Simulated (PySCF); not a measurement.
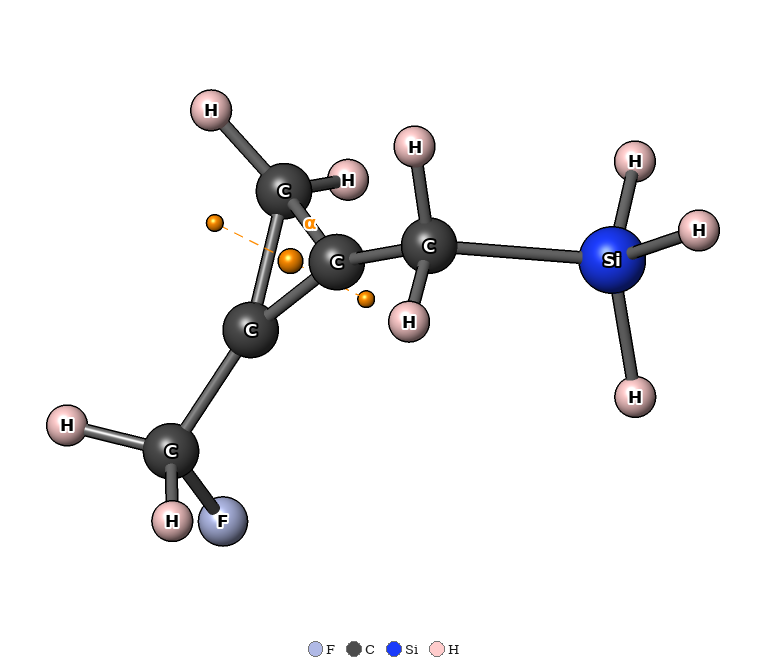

The small points mark where nucleus-independent chemical shifts (NICS) were computed: at the centre of each lettered ring and 1 Å above and below it. Computed geometry: GFN2-xTB optimisation. No frequency run is at hand to confirm it as a minimum. Properties computed with GIAO PBE0/pcSseg-1 NMR shielding, non-relativistic, gas phase (PySCF 2.14.0).

Give NICS(0), NICS(1) and the out-of-plane component NICS(1)zz for each ring (means of the two sides).

```csv
ring,members,NICS(0),NICS(1),NICS(1)zz
α,C3,−30.7,−7.5,−15.2
```

Values in ppm.

The geometry is semi-empirical. Around Si such bond lengths and angles can be off by a tenth of an ångström or more and by several degrees, and values that hang on the shape move with them.

The PBE0/pcSseg-1 NMR shielding run behind this (16 atoms in its input) took 57 s on one thread of Arm Neoverse N1, with a peak memory of 0.77 GiB. The host was shared with other jobs, which can slow a run.
